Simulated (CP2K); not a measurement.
# GeNH4O (SMILES [NH][GeH2][OH]): PM6

Aim: the vertical ionisation energy of GeNH4O at PM6, from 2 runs. 

Program for the calculation: CP2K 2026.2.

7 further runs of the same task are left out: 2 that didn't finish, 5 set aside as unsound or not needed. Runs told in other sessions of the task aren't counted.

## Step 1: The molecule

The species is GeNH4O (7 atoms), meant as a doublet with charge 0. As SMILES, `[NH][GeH2][OH]`. Geometry: relaxed at PBE0-D4/def2-TZVP. This is one conformer, not always the lowest.

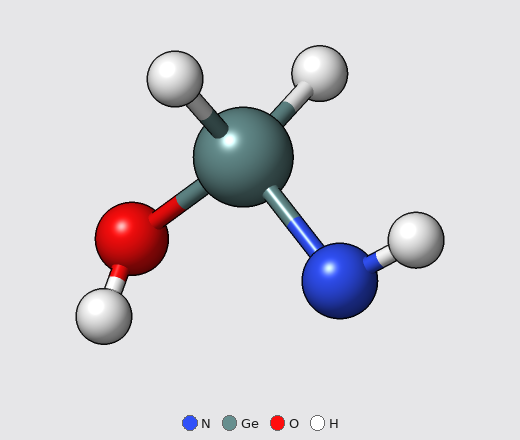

Viewed from a chosen angle; nitrogen blue, germanium teal, oxygen red, hydrogen white.

## Step 2: A single-point energy at PM6

Contents of molecule.xyz:

```xyz
7

N     -1.180000    -0.629600    -0.704300
Ge     0.091800     0.357900     0.227300
O      1.488100    -0.708500     0.454200
H     -2.073700    -0.127300    -0.724700
H      0.468500     1.575300    -0.644200
H     -0.348300     0.758200     1.642900
H      1.614800    -1.294000    -0.296700
```

Contents of mol.inp:

```
&FORCE_EVAL
    METHOD QS
    &DFT
        CHARGE 0
        MULTIPLICITY 2
        SPIN_POLARIZED T
        # Quickstep
        &QS
            METHOD PM6
            EPS_DEFAULT 1.0E-10
            &SE
                &COULOMB
                    CUTOFF [angstrom] 50
                    RC_RANGE [angstrom] 0
                &END
                &EXCHANGE
                    CUTOFF [angstrom] 50
                    RC_RANGE [angstrom] 0
                &END
            &END
        &END
        &POISSON
            PERIODIC NONE
            POISSON_SOLVER ANALYTIC
        &END
        # SCF settings
        &SCF
            SCF_GUESS ATOMIC
            EPS_SCF 1.0E-07
            MAX_SCF 100
            ADDED_MOS 8
            &DIAGONALIZATION
                ALGORITHM STANDARD
            &END
            &MIXING
                METHOD DIRECT_P_MIXING
                ALPHA 0.4
            &END
        &END
        &PRINT
            &MOMENTS
                PERIODIC F
                REFERENCE COM
                MAX_MOMENT 1
            &END
            &MO ON
                ENERGIES T
                OCCUPATION_NUMBERS T
                NDIGITS 6
                &EACH
                    QS_SCF 0
                &END
                ADD_LAST NUMERIC
            &END
            &HIRSHFELD OFF
            &END
        &END
    &END
    &SUBSYS
        &CELL
            ABC [angstrom] 11.7 10.9 10.4
            PERIODIC NONE
        &END
        &TOPOLOGY
            COORD_FILE_NAME molecule.xyz
            COORD_FILE_FORMAT XYZ
            &CENTER_COORDINATES
            &END
        &END
    &END
&END

&GLOBAL
    PROJECT_NAME mol
    RUN_TYPE ENERGY
    PRINT_LEVEL MEDIUM
&END
```

Started as:

```console
OMP_NUM_THREADS=1 cp2k.psmp -i mol.inp -o mol.out
```

The log of the run:

```text
CP2K| version string:                                       CP2K version 2026.2
[...]
 GLOBAL| Method name                                                        CP2K
[...]
 GLOBAL| Run type                                                         ENERGY
[...]
 *** WARNING in qs_environment.F:2191 :: More ADDED_MOs requested for beta ***
 *** spin than available.                                                  ***
 *** WARNING in qs_environment.F:2210 :: More added MOs requested than     ***
 *** available. The full set of unoccupied MOs will be used. Use           ***
 *** 'ADDED_MOS -1' to always use all available MOs and to get rid of this ***
[...]
                             - Atoms:                                          7
[...]
                             - Spherical basis functions:                     16
[...]
 Number of electrons:                                                         10
[...]
     1 P_Mix/Diag. 0.40E+00    0.0     0.37487223       -18.1504229033 -1.82E+01
[...]
    39 DIIS/Diag.  0.99E-07    0.0     0.00000010       -22.1909135863 -4.97E-14
  *** SCF run converged in    39 steps ***
  Core-core repulsion energy [eV]:                            811.04095351639353
  Core Hamiltonian energy [eV]:                              -994.86787524214571
  Two-electron integral energy [eV]:                         -840.03709199910725
  Electronic energy [eV]:                                   -1414.88642124169928
  Total energy [eV]:                                         -603.84546772530575
  Atomic reference energy [eV]:                               604.14047191279758
  Heat of formation [kcal/mol]:                                 6.80295871526270
[...]
 SE_DIPOLE| Moment [Debye]          1.65849284      -3.08764909       0.20653622
 SE_DIPOLE| Derivative [a.u.]       0.00000000       0.00000000       0.00000000
 ENERGY| Total FORCE_EVAL ( QS ) energy [hartree]            -22.190913586330360
[...]
```

Run time: 1.5 s. Hardware: 1 thread of Intel Xeon Platinum 8259CL at 2.50GHz (Skylake/Cascade Lake), shared host; peak memory 0.19 GiB.

## Step 3: The singlet cation at the same level

molecule.xyz is that of step 2.

Contents of qs.inp:

```
&global
  project_name qs
  run_type ENERGY
  print_level MEDIUM
&end global

&force_eval
  method Quickstep
  &dft
    charge 1
    multiplicity 1
    &qs
      method PM6
      eps_default 1.0E-10
      &se
        &coulomb
          cutoff [angstrom] 50
          rc_range [angstrom] 0
        &end coulomb
        &exchange
          cutoff [angstrom] 50
          rc_range [angstrom] 0
        &end exchange
      &end se
    &end qs
    &poisson
      periodic NONE
      poisson_solver ANALYTIC
    &end poisson
    &scf
      scf_guess ATOMIC
      eps_scf 1.0E-07
      max_scf 100
      added_mos 8
      &diagonalization
        algorithm STANDARD
      &end diagonalization
      &mixing
        method DIRECT_P_MIXING
        alpha 0.4
      &end mixing
    &end scf
    &print
      &moments
        periodic F
        reference COM
        max_moment 1
      &end moments
      &mo ON
        energies T
        occupation_numbers T
        ndigits 6
        &each
          qs_scf 0
        &end each
        add_last NUMERIC
      &end mo
      &hirshfeld OFF
      &end hirshfeld
    &end print
  &end dft
  &subsys
    &cell
      abc [angstrom] 11.7 10.9 10.4
      periodic NONE
    &end cell
    &topology
      coord_file_name molecule.xyz
      coord_file_format XYZ
      &center_coordinates
      &end center_coordinates
    &end topology
  &end subsys
&end force_eval
```

Started as:

```console
OMP_NUM_THREADS=1 cp2k.psmp -i qs.inp -o qs.out
```

The log of the run:

```text
CP2K| version string:                                       CP2K version 2026.2
[...]
 GLOBAL| Method name                                                        CP2K
[...]
 GLOBAL| Run type                                                         ENERGY
[...]
 *** WARNING in qs_environment.F:2210 :: More added MOs requested than     ***
 *** available. The full set of unoccupied MOs will be used. Use           ***
 *** 'ADDED_MOS -1' to always use all available MOs and to get rid of this ***
[...]
                             - Atoms:                                          7
[...]
                             - Spherical basis functions:                     16
[...]
 Number of electrons:                                                         18
[...]
     1 P_Mix/Diag. 0.40E+00    0.0     0.71491364       -17.6966274489 -1.77E+01
[...]
    28 DIIS/Diag.  0.12E-06    0.0     0.00000005       -21.7862733419 -8.17E-14
  *** SCF run converged in    28 steps ***
  Core-core repulsion energy [eV]:                            811.04095351639353
  Core Hamiltonian energy [eV]:                              -960.00813969582362
  Two-electron integral energy [eV]:                         -887.73492106123263
  Electronic energy [eV]:                                   -1403.87560022643993
  Total energy [eV]:                                         -592.83464671004640
  Atomic reference energy [eV]:                               604.14047191279758
  Heat of formation [kcal/mol]:                               260.71854352381473
[...]
 SE_DIPOLE| Moment [Debye]          4.31816267      -2.82202131       1.77471511
 SE_DIPOLE| Derivative [a.u.]       0.00000000       0.00000000       0.00000000
 ENERGY| Total FORCE_EVAL ( QS ) energy [hartree]            -21.786273341890663
[...]
```

Wall time 1.3 s (1 thread of Intel Xeon Platinum 8259CL at 2.50GHz (Skylake/Cascade Lake), shared host); peak memory 0.19 GiB.

## Step 4: Results

At PM6:

| quantity | value |
| --- | --- |
| doublet GeNH4O: total energy | -22.19091 Eh |
| doublet GeNH4O: dipole moment | 3.51 D |
| doublet GeNH4O: HOMO energy (highest over α and β) | -9.83 eV |
| doublet GeNH4O: LUMO energy (lowest over α and β) | -0.14 eV |
| doublet GeNH4O: heat of formation | 6.8 kcal/mol |
| singlet cation: total energy | -21.78627 Eh |
| singlet cation: HOMO energy | -16.25 eV |
| singlet cation: LUMO energy | -10.02 eV |
| singlet cation: HOMO–LUMO gap | 6.23 eV |
| singlet cation: heat of formation | 260.7 kcal/mol |
| vertical ionisation energy (to the singlet cation) | 11.011 eV |

In words: The vertical ionisation energy comes to 11.01 eV (1062 kJ/mol). Only the singlet of the ionised species was computed; a triplet could lie lower.
